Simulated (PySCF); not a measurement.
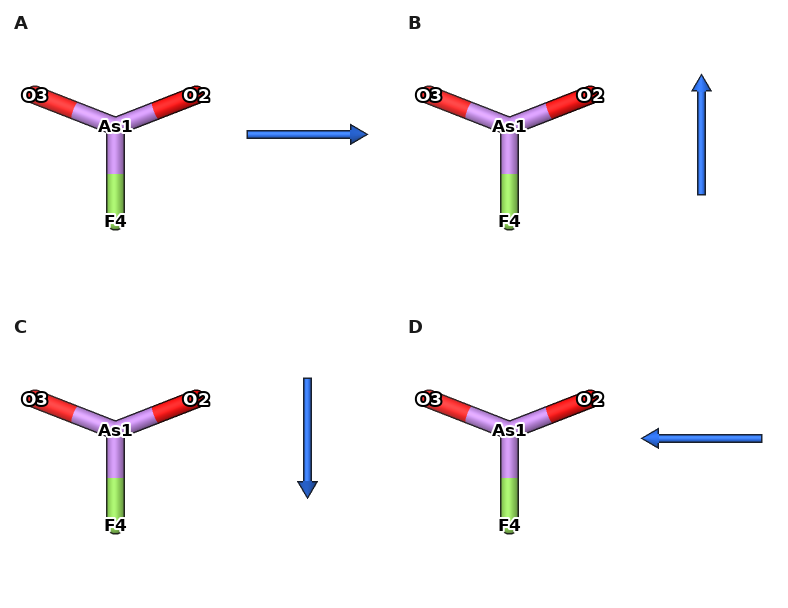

The same molecule four times, each with an arrow. The computed structure is the end point of a PBE0/def2-TZVP optimisation. Properties computed with RKS-based PBE0, As def2-TZVP, O def2-TZVP, F def2-TZVP; non-relativistic; density fitting (PySCF 2.14.0).

Which arrow points along the dipole moment, from the negative to the positive end?

Answer. C. The dipole moment is 0.62 D; it points from the side of O2, O3 to the side of F4 (the outermost atoms at the two ends).

The PySCF run behind this (4 atoms in its input) took 33 s (wall time) on 4 threads (processor not recorded).
